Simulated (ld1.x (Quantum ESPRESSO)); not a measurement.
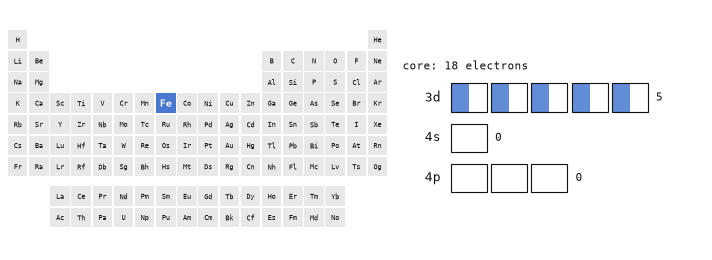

Fig. 1: Left, the place of iron in the periodic table; right, the valence shells of the reference configuration: a box for each of the 2l + 1 orbitals, shaded by the share of the shell that is filled, with the electron count at the right.

Run report: Fe, pseudopotential generation (part 1 of 2)

System: iron (Fe, Z = 26), core [Ar], reference valence 3d5 4s0 4p0 (an ion of charge +3), valence charge 8.
Method: PAW potential, PBE, fully relativistic, made with ld1.x (Quantum ESPRESSO) 7.5.

## Summary

- outcome: generated; ld1.x warns of wrong node counts
- configuration tests: test run stopped at test 6 of 7 (negative rho), 2 before it not solved
- largest excitation error among the tests solved: -286 meV (all-electron minus pseudo) for 3d6 4s0 4p0
- range over which the phases arctan(r u′/u) at the test radius agree within 0.05 rad (a looser test near the poles than one of phase shifts): s: up to about 2.0 Ry; p1/2: up to about 3.8 Ry; p3/2: up to about 3.8 Ry; d3/2: up to about 4.8 Ry; d5/2: up to about 4.8 Ry
- hardware: 1 CPU thread, shared host
- wall time: 2.8 s

## Notes

No test for ghost states or cutoffs was run on this potential, so its soundness isn't shown. ld1.x warns that it found 1 node in place of 0 for 4s. It picks states by counting nodes, so it can end on another state than the one meant. The reference test prints no difference at all for 4s, which can mean that ld1.x kept the all-electron value without solving for the state.

## Input
```
 &input
   title='Fe', zed=26., rel=2, dft='PBE', iswitch=3,
   config='[Ar] 3d5 4s0 4p0', rel_dist='average',
   nld=5, rlderiv=2.45, eminld=-5.0, emaxld=5.0, deld=0.02
 /
 &inputp
   pseudotype=3, lpaw=.true., tm=.true., lloc=-1, rcloc=1.45,
   nlcc=.true., new_core_ps=.true., rcore=1.15,
   which_augfun='BESSEL', rmatch_augfun=1.50,
   file_pseudopw='Fe.UPF', file_wfcaegen='ae.wfc', file_wfcncgen='nc.wfc', file_beta='beta', file_chi='chi', file_wfcusgen='us.wfc'
 /
6
4S  1  0   0.00   0.00  1.30  1.60  0.0
4S  1  0   0.00  -0.95  1.30  1.60  0.0
4P  2  1   0.00   0.00  1.80  2.25  0.0
4P  2  1   0.00   1.85  1.80  2.25  0.0
3D  3  2   5.00   0.00  1.30  1.70  0.0
3D  3  2   0.00  -2.65  1.30  1.70  0.0
 &test
   configts(1)='3d5 4s0 4p0'
 /
```

## Input of the test run
```
 &input
   title='Fe', zed=26., rel=2, dft='PBE', iswitch=2,
   config='[Ar] 3d5 4s0 4p0', rel_dist='average'
 /
 &test
   file_pseudo='Fe.UPF', nconf=8,
   configts(1)='3d5 4s0 4p0',
   configts(2)='3d6 4s2 4p0',
   configts(3)='3d6 4s1 4p0',
   configts(4)='3d6 4s0 4p0',
   configts(5)='3d6 4s0 4p2',
   configts(6)='3d6 4s0 4p1',
   configts(7)='3d5 4s2 4p1',
   configts(8)='3d6.5 4s1.5 4p0'
 /
```

Command:
```bash
ld1.x < Fe.in > Fe.out
```

## Output
```
     Program LD1 v.7.5
     --------------------------- All-electron run ----------------------------

     Fe
     dirac relativistic calculation

     atomic number is 26.00
     dft =PBE   lsd =0 sic =0 latt =0  beta=0.20 tr2=1.0E-14
     Exchange-correlation= PBE
                           (   1   4   3   4   0   0   0)
     mesh =1191 r(mesh) = 101.18024 a.u. xmin = -7.00 dx = 0.01250
     1 Ry =  13.60569312 eV, c = 137.03599908

     n l j   nl                  e(Ry)          e(Ha)          e(eV)
     Spin orbit split results
     1 0 0.5 1S 1( 2.00)      -517.0966      -258.5483     -7035.4582
     2 0 0.5 2S 1( 2.00)       -63.0392       -31.5196      -857.6924
     2 1 0.5 2P 1( 2.00)       -54.7395       -27.3697      -744.7683
     2 1 1.5 2P 1( 4.00)       -53.8222       -26.9111      -732.2883
     3 0 0.5 3S 1( 2.00)        -9.6390        -4.8195      -131.1448
     3 1 0.5 3P 1( 2.00)        -7.2031        -3.6016       -98.0036
     3 1 1.5 3P 1( 4.00)        -7.0870        -3.5435       -96.4232
     3 2 1.5 3D 1( 2.00)        -3.1840        -1.5920       -43.3199
     3 2 2.5 3D 1( 3.00)        -3.1709        -1.5854       -43.1420
     4 0 0.5 4S 1( 0.00)        -2.3003        -1.1502       -31.2978
     4 1 0.5 4P 1( 0.00)        -1.7826        -0.8913       -24.2529
     4 1 1.5 4P 1( 0.00)        -1.7693        -0.8847       -24.0728
     Averaged results
     1 0     1S 1( 2.00)      -517.0966      -258.5483     -7035.4582
     2 0     2S 1( 2.00)       -63.0392       -31.5196      -857.6924
     2 1     2P 1( 6.00)       -54.1280       -27.0640      -736.4483
     3 0     3S 1( 2.00)        -9.6390        -4.8195      -131.1448
     3 1     3P 1( 6.00)        -7.1257        -3.5628       -96.9500
     3 2     3D 1( 5.00)        -3.1761        -1.5881       -43.2132
     4 0     4S 1( 0.00)        -2.3003        -1.1502       -31.2978
     4 1     4P 1( 0.00)        -1.7737        -0.8869       -24.1328

     final scf error:  8.8E-15 reached in  24 iterations

     Etot =   -2540.606354 Ry,   -1270.303177 Ha,  -34566.710397 eV

     Ekin =    2576.097612 Ry,    1288.048806 Ha,   35049.593563 eV
     Encl =   -6017.622068 Ry,   -3008.811034 Ha,  -81873.919184 eV
     Eh   =    1010.122597 Ry,     505.061299 Ha,   13743.418075 eV
     Exc  =    -109.204495 Ry,     -54.602248 Ha,   -1485.802852 eV

     normalization and overlap integrals

     s(1S/1S) =  1.000000  <r> =   0.0585  <r2> =    0.0046  r(max) =   0.0385
     s(2S/2S) =  1.000000  <r> =   0.2667  <r2> =    0.0841  r(max) =   0.2213
     s(2P/2P) =  1.000000  <r> =   0.2334  <r2> =    0.0671  r(max) =   0.1790
     s(2P/2P) =  1.000000  <r> =   0.2365  <r2> =    0.0687  r(max) =   0.1812
     s(3S/3S) =  1.000000  <r> =   0.8042  <r2> =    0.7452  r(max) =   0.6990
     s(3P/3P) =  1.000000  <r> =   0.8391  <r2> =    0.8271  r(max) =   0.7078
     s(3P/3P) =  1.000000  <r> =   0.8478  <r2> =    0.8442  r(max) =   0.7167
     s(3D/3D) =  1.000000  <r> =   0.9873  <r2> =    1.2277  r(max) =   0.6903
     s(3D/3D) =  1.000000  <r> =   0.9909  <r2> =    1.2364  r(max) =   0.6990
     s(4S/4S) =  1.000000  <r> =   2.2605  <r2> =    5.7567  r(max) =   2.0226
     s(4P/4P) =  1.000000  <r> =   2.5722  <r2> =    7.4802  r(max) =   2.2920
     s(4P/4P) =  1.000000  <r> =   2.5899  <r2> =    7.5821  r(max) =   2.3208

     ------------------------ End of All-electron run ------------------------

     --------------------- Generating PAW atomic setup --------------------

      Generating local potential from pseudized AE potential:
      Matching radius rcloc =   1.4500

      Local pseudo, rcloc= 1.443 Estimated cut-off energy=    11.10 Ry

      Computing core charge for nlcc:

       r > 1.15 : true rho core
      Core charge pseudized with two Bessel functions
      Integrated core pseudo-charge :   9.90

     Fully relativistic calculation: |psi|^2

     Wfc 4S LC norm =  0.99993788 SC norm =  0.00005880 missing  0.00000332
     Speed at rcutus      1.036 a.u.,  v/c =  0.007563,  (v/c)^2 =  0.00005720

     Wfc 4P LC norm =  0.99994997 SC norm =  0.00004948 missing  0.00000056
     Speed at rcutus      0.813 a.u.,  v/c =  0.005929,  (v/c)^2 =  0.00003516

     Wfc 4P LC norm =  0.99995042 SC norm =  0.00004326 missing  0.00000633
     Speed at rcutus      0.814 a.u.,  v/c =  0.005940,  (v/c)^2 =  0.00003528

     Wfc 3D LC norm =  0.99978395 SC norm =  0.00021601 missing  0.00000004
     Speed at rcutus      0.482 a.u.,  v/c =  0.003520,  (v/c)^2 =  0.00001239

     Wfc 3D LC norm =  0.99978519 SC norm =  0.00021444 missing  0.00000037
     Speed at rcutus      0.487 a.u.,  v/c =  0.003557,  (v/c)^2 =  0.00001265
      Wfc-us  4S rcutus= 1.595  Estimated cut-off energy=    46.37 Ry
      Wfc-us  4S rcutus= 1.595  Estimated cut-off energy=    16.74 Ry
      Wfc-us  4P rcutus= 2.263  Estimated cut-off energy=    14.55 Ry
      Wfc-us  4P rcutus= 2.263  Estimated cut-off energy=    14.52 Ry
      Wfc-us  4P rcutus= 2.263  Estimated cut-off energy=    24.83 Ry
      Wfc-us  4P rcutus= 2.263  Estimated cut-off energy=    24.57 Ry
      Wfc-us  3D rcutus= 1.719  Estimated cut-off energy=    40.18 Ry
      Wfc-us  3D rcutus= 1.719  Estimated cut-off energy=    40.17 Ry
      Wfc-us  3D rcutus= 1.719  Estimated cut-off energy=    52.17 Ry
      Wfc-us  3D rcutus= 1.719  Estimated cut-off energy=    51.49 Ry

     Required augmentation: BESSEL   radius:    1.500000
     Suggested rho cutoff for augmentation:  43.13 Ry

     Estimated PAW energy = -136.559297 Ryd

     The PAW screened D coefficients
     3.39816    -0.25121     0.00000     0.00000     0.00000     0.00000
     0.00000     0.00000     0.00000     0.00000
    -0.25121     0.36470     0.00000     0.00000     0.00000     0.00000
     0.00000     0.00000     0.00000     0.00000
     0.00000     0.00000     0.74399     0.00000     0.96408     0.00000
     0.00000     0.00000     0.00000     0.00000
     0.00000     0.00000     0.00000     0.71632     0.00000     0.94312
     0.00000     0.00000     0.00000     0.00000
     0.00000     0.00000     0.96408     0.00000     1.36847     0.00000
     0.00000     0.00000     0.00000     0.00000
     0.00000     0.00000     0.00000     0.94312     0.00000     1.35369
     0.00000     0.00000     0.00000     0.00000
     0.00000     0.00000     0.00000     0.00000     0.00000     0.00000
    -2.84013     0.00000    -1.51779     0.00000
     0.00000     0.00000     0.00000     0.00000     0.00000     0.00000
     0.00000    -2.82198     0.00000    -1.50913
     0.00000     0.00000     0.00000     0.00000     0.00000     0.00000
    -1.51779     0.00000    -0.82044     0.00000
     0.00000     0.00000     0.00000     0.00000     0.00000     0.00000
     0.00000    -1.50913     0.00000    -0.81430

     The PAW descreened D coefficients (US)
    -2.41908    -0.08272     0.00000     0.00000     0.00000     0.00000
     0.00000     0.00000     0.00000     0.00000
    -0.08272     0.92270     0.00000     0.00000     0.00000     0.00000
     0.00000     0.00000     0.00000     0.00000
     0.00000     0.00000     0.10295     0.00000     0.04534     0.00000
     0.00000     0.00000     0.00000     0.00000
     0.00000     0.00000     0.00000     0.12773     0.00000     0.06464
     0.00000     0.00000     0.00000     0.00000
     0.00000     0.00000     0.04534     0.00000     0.09375     0.00000
     0.00000     0.00000     0.00000     0.00000
     0.00000     0.00000     0.00000     0.06464     0.00000     0.10306
     0.00000     0.00000     0.00000     0.00000
     0.00000     0.00000     0.00000     0.00000     0.00000     0.00000
     3.45670     0.00000     1.98181     0.00000
     0.00000     0.00000     0.00000     0.00000     0.00000     0.00000
     0.00000     3.43915     0.00000     1.97911
     0.00000     0.00000     0.00000     0.00000     0.00000     0.00000
     1.98181     0.00000     1.13175     0.00000
     0.00000     0.00000     0.00000     0.00000     0.00000     0.00000
     0.00000     1.97911     0.00000     1.13555

     ------------------- End of pseudopotential generation -------------------

     --------------------------- All-electron run ----------------------------

     Fe
     dirac relativistic calculation

     atomic number is 26.00
     dft = SLA  PW   PBX  PBC   lsd =0 sic =0 latt =0  beta=0.20 tr2=1.0E-14
     Exchange-correlation=  SLA  PW   PBX  PBC
                           (   1   4   3   4   0   0   0)
     mesh =1191 r(mesh) = 101.18024 a.u. xmin = -7.00 dx = 0.01250
     1 Ry =  13.60569312 eV, c = 137.03599908

     n l j   nl                  e(Ry)          e(Ha)          e(eV)
     Spin orbit split results
     1 0 0.5 1S 1( 2.00)      -517.0966      -258.5483     -7035.4582
     2 0 0.5 2S 1( 2.00)       -63.0392       -31.5196      -857.6924
     2 1 0.5 2P 1( 2.00)       -54.7395       -27.3697      -744.7683
     2 1 1.5 2P 1( 4.00)       -53.8222       -26.9111      -732.2883
     3 0 0.5 3S 1( 2.00)        -9.6390        -4.8195      -131.1448
     3 1 0.5 3P 1( 2.00)        -7.2031        -3.6016       -98.0036
     3 1 1.5 3P 1( 4.00)        -7.0870        -3.5435       -96.4232
     3 2 1.5 3D 1( 2.00)        -3.1840        -1.5920       -43.3199
     3 2 2.5 3D 1( 3.00)        -3.1709        -1.5854       -43.1420
     4 0 0.5 4S 1( 0.00)        -2.3003        -1.1502       -31.2978
     4 1 0.5 4P 1( 0.00)        -1.7826        -0.8913       -24.2529
     4 1 1.5 4P 1( 0.00)        -1.7693        -0.8847       -24.0728
     Averaged results
     1 0     1S 1( 2.00)      -517.0966      -258.5483     -7035.4582
     2 0     2S 1( 2.00)       -63.0392       -31.5196      -857.6924
     2 1     2P 1( 6.00)       -54.1280       -27.0640      -736.4483
     3 0     3S 1( 2.00)        -9.6390        -4.8195      -131.1448
     3 1     3P 1( 6.00)        -7.1257        -3.5628       -96.9500
     3 2     3D 1( 5.00)        -3.1761        -1.5881       -43.2132
     4 0     4S 1( 0.00)        -2.3003        -1.1502       -31.2978
     4 1     4P 1( 0.00)        -1.7737        -0.8869       -24.1328

     final scf error:  8.8E-15 reached in  24 iterations

     Etot =   -2540.606354 Ry,   -1270.303177 Ha,  -34566.710397 eV

     Ekin =    2576.097612 Ry,    1288.048806 Ha,   35049.593563 eV
     Encl =   -6017.622068 Ry,   -3008.811034 Ha,  -81873.919184 eV
     Eh   =    1010.122597 Ry,     505.061299 Ha,   13743.418075 eV
     Exc  =    -109.204495 Ry,     -54.602248 Ha,   -1485.802852 eV

     normalization and overlap integrals

     s(1S/1S) =  1.000000  <r> =   0.0585  <r2> =    0.0046  r(max) =   0.0385
     s(2S/2S) =  1.000000  <r> =   0.2667  <r2> =    0.0841  r(max) =   0.2213
     s(2P/2P) =  1.000000  <r> =   0.2334  <r2> =    0.0671  r(max) =   0.1790
     s(2P/2P) =  1.000000  <r> =   0.2365  <r2> =    0.0687  r(max) =   0.1812
     s(3S/3S) =  1.000000  <r> =   0.8042  <r2> =    0.7452  r(max) =   0.6990
     s(3P/3P) =  1.000000  <r> =   0.8391  <r2> =    0.8271  r(max) =   0.7078
     s(3P/3P) =  1.000000  <r> =   0.8478  <r2> =    0.8442  r(max) =   0.7167
     s(3D/3D) =  1.000000  <r> =   0.9873  <r2> =    1.2277  r(max) =   0.6903
     s(3D/3D) =  1.000000  <r> =   0.9909  <r2> =    1.2364  r(max) =   0.6990
     s(4S/4S) =  1.000000  <r> =   2.2605  <r2> =    5.7567  r(max) =   2.0226
     s(4P/4P) =  1.000000  <r> =   2.5722  <r2> =    7.4802  r(max) =   2.2920
     s(4P/4P) =  1.000000  <r> =   2.5899  <r2> =    7.5821  r(max) =   2.3208

     ------------------------ End of All-electron run ------------------------

     Computing logarithmic derivative in   2.45511

       Warning: n=1, l=0 expected 0 nodes, found 1
       Setting wfc to zero for this iteration
       (This warning will only be printed once per wavefunction)

       Zero norm: self consistency problem; state:  3 (l=  0, j=0.5)
     Computing logarithmic derivative in   2.45511
     Computing the partial wave expansion
     R is outside the sphere for l=    0 j= 0.50
     R is outside the sphere for l=    0 j= 0.50
     R is outside the sphere for l=    1 j= 0.50
     R is outside the sphere for l=    1 j= 0.50
     R is outside the sphere for l=    1 j= 1.50
     R is outside the sphere for l=    1 j= 1.50
     R is outside the sphere for l=    2 j= 1.50
     R is outside the sphere for l=    2 j= 1.50
     R is outside the sphere for l=    2 j= 2.50
     R is outside the sphere for l=    2 j= 2.50

     ---------------------- Testing the pseudopotential ----------------------

     Fe
     dirac relativistic calculation

     atomic number is 26.00   valence charge is  8.00
     dft = SLA  PW   PBX  PBC   lsd =0 sic =0 latt =0  beta=0.20 tr2=1.0E-14
     mesh =1191 r(mesh) = 101.18024 xmin = -7.00 dx = 0.01250

     n l  j  nl             e AE (Ry)       e PS (Ry)    De AE-PS (Ry)
     3 2 1.5 3D   1( 2.00)       -3.18395       -3.18396        0.00000
     3 2 2.5 3D   1( 3.00)       -3.17088       -3.17089        0.00001
     1 0 0.5 4S   1( 0.00)       -2.30035       -2.30035        0.00000
     2 1 0.5 4P   1( 0.00)       -1.78255       -1.78255        0.00000
     2 1 1.5 4P   1( 0.00)       -1.76932       -1.76932        0.00001

     eps = 1.7E-15  iter =  3

     Etot =   -2540.606354 Ry,   -1270.303177 Ha,  -34566.710397 eV
     Etotps =  -136.559304 Ry,     -68.279652 Ha,   -1857.983983 eV

     Ekin =      80.970189 Ry,      40.485094 Ha,    1101.655542 eV
     Encl =    -131.618133 Ry,     -65.809066 Ha,   -1790.755927 eV
     Ehrt =      23.293128 Ry,      11.646564 Ha,     316.919147 eV
     Ecxc =    -109.204488 Ry,     -54.602244 Ha,   -1485.802746 eV
     (Ecc =     -19.079827 Ry,      -9.539914 Ha,    -259.594273 eV)

     ---------------------- End of pseudopotential test ----------------------
```

## Output of the test run (extracts)
```
     ---------------------- Testing the pseudopotential ----------------------

     Fe
     dirac relativistic calculation

     atomic number is 26.00   valence charge is  8.00
     dft =SLA  PW   PBX  PBC   lsd =0 sic =0 latt =0  beta=0.20 tr2=1.0E-14
     mesh =1191 r(mesh) = 101.18024 xmin = -7.00 dx = 0.01250

     n l  j  nl             e AE (Ry)       e PS (Ry)    De AE-PS (Ry)
     3 2 1.5 3D   1( 2.00)       -3.18395       -3.18396        0.00000
     3 2 2.5 3D   1( 3.00)       -3.17088       -3.17089        0.00001
     1 0 0.5 4S   1( 0.00)       -2.30035       -2.30035        0.00000
     2 1 0.5 4P   1( 0.00)       -1.78255       -1.78255        0.00000
     2 1 1.5 4P   1( 0.00)       -1.76932       -1.76932        0.00001

     eps = 1.7E-15  iter =  3

     Etot =   -2540.606354 Ry,   -1270.303177 Ha,  -34566.710398 eV
     Etotps =  -136.559304 Ry,     -68.279652 Ha,   -1857.983983 eV

     Ekin =      80.970189 Ry,      40.485094 Ha,    1101.655542 eV
     Encl =    -131.618133 Ry,     -65.809066 Ha,   -1790.755927 eV
     Ehrt =      23.293128 Ry,      11.646564 Ha,     316.919147 eV
     Ecxc =    -109.204488 Ry,     -54.602244 Ha,   -1485.802746 eV
     (Ecc =     -19.079827 Ry,      -9.539914 Ha,    -259.594273 eV)

     ---------------------- End of pseudopotential test ----------------------

     ---------------------- Testing the pseudopotential ----------------------

     Fe
     dirac relativistic calculation

     atomic number is 26.00   valence charge is  8.00
     dft =SLA  PW   PBX  PBC   lsd =0 sic =0 latt =0  beta=0.20 tr2=1.0E-14
     mesh =1191 r(mesh) = 101.18024 xmin = -7.00 dx = 0.01250

     n l  j  nl             e AE (Ry)       e PS (Ry)    De AE-PS (Ry)
     3 2 1.5 3D   1( 2.40)       -0.55832       -0.00628       -0.55205  !
     3 2 2.5 3D   1( 3.60)       -0.54715       -0.00603       -0.54111  !
     1 0 0.5 4S   1( 2.00)       -0.38890       -0.38890        0.00000
     2 1 0.5 4P   1( 0.00)       -0.09956       -0.09956        0.00000
     2 1 1.5 4P   1( 0.00)       -0.09637       -0.09637        0.00000

     eps = 8.1E-15  iter = 23

     Etot =   -2544.954159 Ry,   -1272.477080 Ha,  -34625.865304 eV
     Etotps =   -98.832366 Ry,     -49.416183 Ha,   -1344.682849 eV
     dEtot_ae =      -4.347805 Ry
     dEtot_ps =      37.726938 Ry,   Delta E=     -42.074743 Ry

     Ekin =      -0.814590 Ry,      -0.407295 Ha,     -11.083064 eV
     Encl =       0.000000 Ry,       0.000000 Ha,       0.000000 eV
     Ehrt =       0.000000 Ry,       0.000000 Ha,       0.000000 eV
     Ecxc =     -98.017776 Ry,     -49.008888 Ha,   -1333.599785 eV
     (Ecc =     -19.079827 Ry,      -9.539914 Ha,    -259.594273 eV)

     ---------------------- End of pseudopotential test ----------------------

     ---------------------- Testing the pseudopotential ----------------------

     Fe
     dirac relativistic calculation

     atomic number is 26.00   valence charge is  8.00
     dft =SLA  PW   PBX  PBC   lsd =0 sic =0 latt =0  beta=0.20 tr2=1.0E-14
     mesh =1191 r(mesh) = 101.18024 xmin = -7.00 dx = 0.01250

     n l  j  nl             e AE (Ry)       e PS (Ry)    De AE-PS (Ry)
     3 2 1.5 3D   1( 2.40)       -1.17952       -1.86397        0.68445  !
     3 2 2.5 3D   1( 3.60)       -1.16818       -1.85266        0.68448  !
     1 0 0.5 4S   1( 1.00)       -0.90604       -0.90604        0.00000
     2 1 0.5 4P   1( 0.00)       -0.54335       -0.70636        0.16301  !
     2 1 1.5 4P   1( 0.00)       -0.53740       -0.69862        0.16122  !

     eps = 1.5E-15  iter = 20

     Etot =   -2544.312588 Ry,   -1272.156294 Ha,  -34617.136286 eV
     Etotps =  -139.959667 Ry,     -69.979834 Ha,   -1904.248279 eV
     dEtot_ae =      -3.706234 Ry
     dEtot_ps =      -3.400363 Ry,   Delta E=      -0.305871 Ry

     Ekin =      86.013744 Ry,      43.006872 Ha,    1170.276606 eV
     Encl =    -146.133044 Ry,     -73.066522 Ha,   -1988.241348 eV
     Ehrt =      30.708610 Ry,      15.354305 Ha,     417.811931 eV
     Ecxc =    -110.548978 Ry,     -55.274489 Ha,   -1504.095469 eV
     (Ecc =     -19.079827 Ry,      -9.539914 Ha,    -259.594273 eV)

     ---------------------- End of pseudopotential test ----------------------
```

(Continued in part 2.)
